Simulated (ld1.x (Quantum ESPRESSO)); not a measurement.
# Pseudopotential generation for Sn

Tin (Sn, Z = 50), core [Kr], reference valence 4d10 5s2 5p2, valence charge 14. Level asked for: ultrasoft potential, PBE, scalar-relativistic, made with ld1.x (Quantum ESPRESSO) 7.5.

**Input**
```
 &input
   title='Sn', zed=50., rel=1, dft='PBE', iswitch=3,
   config='[Kr] 4d10 5s2 5p2',
   nld=3, rlderiv=2.70, eminld=-4.0, emaxld=5.0, deld=0.02
 /
 &inputp
   pseudotype=3, tm=.true., lloc=-1, rcloc=2.30,
   nlcc=.true., new_core_ps=.true., rcore=1.60,
   which_augfun='PSQ', rmatch_augfun_nc=.true.,
   file_pseudopw='Sn.UPF', file_wfcaegen='ae.wfc', file_wfcncgen='nc.wfc', file_beta='beta', file_chi='chi', file_wfcusgen='us.wfc'
 /
6
5S  1  0   2.00   0.00  1.40  1.55  0.0
5S  1  0   0.00   2.30  1.40  1.55  0.0
5P  2  1   2.00   0.00  2.20  2.50  0.0
5P  2  1   0.00   0.15  2.20  2.50  0.0
4D  3  2  10.00   0.00  1.45  1.70  0.0
4D  3  2   0.00  -0.55  1.45  1.70  0.0
 &test
   configts(1)='4d10 5s2 5p2'
 /
```

Hardware: 1 CPU thread, shared host.

Command:
```bash
ld1.x < Sn.in > Sn.out
```

**Output**
```
     Program LD1 v.7.5
     --------------------------- All-electron run ----------------------------

     Sn
     scalar relativistic calculation

     atomic number is 50.00
     dft =PBE   lsd =0 sic =0 latt =0  beta=0.20 tr2=1.0E-14
     Exchange-correlation= PBE
                           (   1   4   3   4   0   0   0)
     mesh =1243 r(mesh) = 100.78374 a.u. xmin = -7.00 dx = 0.01250
     1 Ry =  13.60569312 eV, c = 137.03599908

     n l     nl                  e(Ry)          e(Ha)          e(eV)
     1 0     1S 1( 2.00)     -2132.5094     -1066.2547    -29014.2686
     2 0     2S 1( 2.00)      -321.9321      -160.9660     -4380.1088
     2 1     2P 1( 6.00)      -288.9932      -144.4966     -3931.9523
     3 0     3S 1( 2.00)       -62.1247       -31.0624      -845.2497
     3 1     3P 1( 6.00)       -51.3616       -25.6808      -698.8107
     4 0     4S 1( 2.00)        -9.8437        -4.9218      -133.9301
     4 1     4P 1( 6.00)        -6.5928        -3.2964       -89.7001
     3 2     3D 1(10.00)       -34.7961       -17.3980      -473.4246
     4 2     4D 1(10.00)        -1.8991        -0.9496       -25.8391
     5 0     5S 1( 2.00)        -0.7753        -0.3877       -10.5488
     5 1     5P 1( 2.00)        -0.2715        -0.1358        -3.6941

     final scf error:  8.2E-15 reached in  31 iterations

     Etot =  -12354.410875 Ry,   -6177.205437 Ha, -168090.323077 eV

     Ekin =   12899.149735 Ry,    6449.574868 Ha,  175501.872843 eV
     Encl =  -29875.374000 Ry,  -14937.687000 Ha, -406475.170578 eV
     Eh   =    4951.344976 Ry,    2475.672488 Ha,   67366.480290 eV
     Exc  =    -329.531586 Ry,    -164.765793 Ha,   -4483.505633 eV

     normalization and overlap integrals

     s(1S/1S) =  1.000000  <r> =   0.0291  <r2> =    0.0011  r(max) =   0.0188
     s(2S/2S) =  1.000000  <r> =   0.1255  <r2> =    0.0186  r(max) =   0.1054
     s(2P/2P) =  1.000000  <r> =   0.1096  <r2> =    0.0147  r(max) =   0.0853
     s(3S/3S) =  1.000000  <r> =   0.3393  <r2> =    0.1317  r(max) =   0.3090
     s(3P/3P) =  1.000000  <r> =   0.3377  <r2> =    0.1323  r(max) =   0.3013
     s(4S/4S) =  1.000000  <r> =   0.8186  <r2> =    0.7582  r(max) =   0.7412
     s(4P/4P) =  1.000000  <r> =   0.8859  <r2> =    0.8969  r(max) =   0.7890
     s(3D/3D) =  1.000000  <r> =   0.3146  <r2> =    0.1175  r(max) =   0.2498
     s(4D/4D) =  1.000000  <r> =   1.0991  <r2> =    1.4383  r(max) =   0.8829
     s(5S/5S) =  1.000000  <r> =   2.3966  <r2> =    6.5684  r(max) =   2.0147
     s(5P/5P) =  1.000000  <r> =   3.2510  <r2> =   12.4120  r(max) =   2.5548

     ------------------------ End of All-electron run ------------------------

     --------------------- Generating US pseudopotential ---------------------

      Generating local potential from pseudized AE potential:
      Matching radius rcloc =   2.3000

      Local pseudo, rcloc= 2.312 Estimated cut-off energy=     4.61 Ry

      Computing core charge for nlcc:

       r > 1.61 : true rho core
      Core charge pseudized with two Bessel functions
      Integrated core pseudo-charge :   5.84
      Wfc-us  5S rcutus= 1.550  Estimated cut-off energy=    48.97 Ry
      Wfc-us  5S rcutus= 1.550  Estimated cut-off energy=    19.37 Ry
      Wfc-us  5P rcutus= 2.492  Estimated cut-off energy=    11.99 Ry
      Wfc-us  5P rcutus= 2.492  Estimated cut-off energy=    12.68 Ry
      Wfc-us  4D rcutus= 1.713  Estimated cut-off energy=    40.83 Ry
      Wfc-us  4D rcutus= 1.713  Estimated cut-off energy=    63.81 Ry

     Q pseudized with Bessel functions
     Expected ecutrho=     202.0045 due to l1=  2   l2=  2

       Warning: n=1, l=0 expected 0 nodes, found 1
       Setting wfc to zero for this iteration
       (This warning will only be printed once per wavefunction)

       Zero norm: self consistency problem; state:  2 (l=  0, j=0.0)

     ------------------- End of pseudopotential generation -------------------

     --------------------------- All-electron run ----------------------------

     Sn
     scalar relativistic calculation

     atomic number is 50.00
     dft =PBE   lsd =0 sic =0 latt =0  beta=0.20 tr2=1.0E-14
     Exchange-correlation= PBE
                           (   1   4   3   4   0   0   0)
     mesh =1243 r(mesh) = 100.78374 a.u. xmin = -7.00 dx = 0.01250
     1 Ry =  13.60569312 eV, c = 137.03599908

     n l     nl                  e(Ry)          e(Ha)          e(eV)
     1 0     1S 1( 2.00)     -2132.5094     -1066.2547    -29014.2686
     2 0     2S 1( 2.00)      -321.9321      -160.9660     -4380.1088
     2 1     2P 1( 6.00)      -288.9932      -144.4966     -3931.9523
     3 0     3S 1( 2.00)       -62.1247       -31.0624      -845.2497
     3 1     3P 1( 6.00)       -51.3616       -25.6808      -698.8107
     4 0     4S 1( 2.00)        -9.8437        -4.9218      -133.9301
     4 1     4P 1( 6.00)        -6.5928        -3.2964       -89.7001
     3 2     3D 1(10.00)       -34.7961       -17.3980      -473.4246
     4 2     4D 1(10.00)        -1.8991        -0.9496       -25.8391
     5 0     5S 1( 2.00)        -0.7753        -0.3877       -10.5488
     5 1     5P 1( 2.00)        -0.2715        -0.1358        -3.6941

     final scf error:  8.2E-15 reached in  31 iterations

     Etot =  -12354.410875 Ry,   -6177.205437 Ha, -168090.323077 eV

     Ekin =   12899.149735 Ry,    6449.574868 Ha,  175501.872843 eV
     Encl =  -29875.374000 Ry,  -14937.687000 Ha, -406475.170578 eV
     Eh   =    4951.344976 Ry,    2475.672488 Ha,   67366.480290 eV
     Exc  =    -329.531586 Ry,    -164.765793 Ha,   -4483.505633 eV

     normalization and overlap integrals

     s(1S/1S) =  1.000000  <r> =   0.0291  <r2> =    0.0011  r(max) =   0.0188
     s(2S/2S) =  1.000000  <r> =   0.1255  <r2> =    0.0186  r(max) =   0.1054
     s(2P/2P) =  1.000000  <r> =   0.1096  <r2> =    0.0147  r(max) =   0.0853
     s(3S/3S) =  1.000000  <r> =   0.3393  <r2> =    0.1317  r(max) =   0.3090
     s(3P/3P) =  1.000000  <r> =   0.3377  <r2> =    0.1323  r(max) =   0.3013
     s(4S/4S) =  1.000000  <r> =   0.8186  <r2> =    0.7582  r(max) =   0.7412
     s(4P/4P) =  1.000000  <r> =   0.8859  <r2> =    0.8969  r(max) =   0.7890
     s(3D/3D) =  1.000000  <r> =   0.3146  <r2> =    0.1175  r(max) =   0.2498
     s(4D/4D) =  1.000000  <r> =   1.0991  <r2> =    1.4383  r(max) =   0.8829
     s(5S/5S) =  1.000000  <r> =   2.3966  <r2> =    6.5684  r(max) =   2.0147
     s(5P/5P) =  1.000000  <r> =   3.2510  <r2> =   12.4120  r(max) =   2.5548

     ------------------------ End of All-electron run ------------------------

     Computing logarithmic derivative in   2.70269

       Warning: n=3, l=2 expected 0 nodes, found 1
       Setting wfc to zero for this iteration
       (This warning will only be printed once per wavefunction)

       Zero norm: self consistency problem; state:  1 (l=  2, j=0.0)

 %%%%%%%%%%%%%%%%%%%%%%%%%%%%%%%%%%%%%%%%%%%%%%%%%%%%%%%%%%%%%%%%%%%%%%%%%%%%%%
     Error in routine chargeps (1):
     negative rho
 %%%%%%%%%%%%%%%%%%%%%%%%%%%%%%%%%%%%%%%%%%%%%%%%%%%%%%%%%%%%%%%%%%%%%%%%%%%%%%

     stopping ...
```

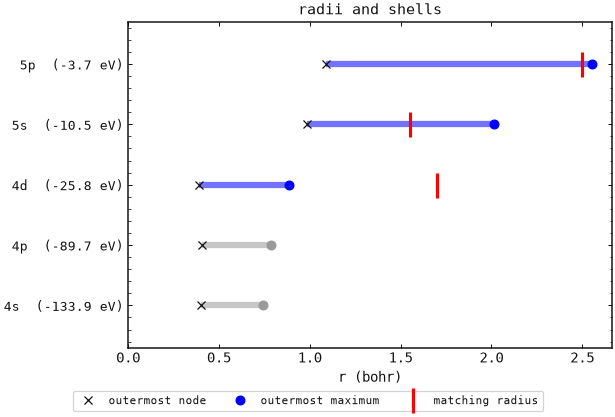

Outer shells of the all-electron reference atom: each bar runs from the outermost node (or the nucleus) to the outermost maximum of u(r); the tick is the radius chosen for the pseudo-wave. Shells without a tick have no pseudo-wave of their own. Levels, nodes and maxima are from ld1.x, scalar-relativistic.

- Radii against the shells: 4d: 1.70 bohr, outside the maximum; 5s: 1.55 bohr, between node and maximum; 5p: 2.50 bohr, between node and maximum.

**What the run reported**

| quantity | value |
| --- | --- |
| outcome | ended with an error |
| wall time | 1.6 s |

**What went wrong**

The generator stopped with the message “chargeps: negative rho”. In words: the spherical valence density built from the smooth waves and the augmentation charge turned negative at some radius.
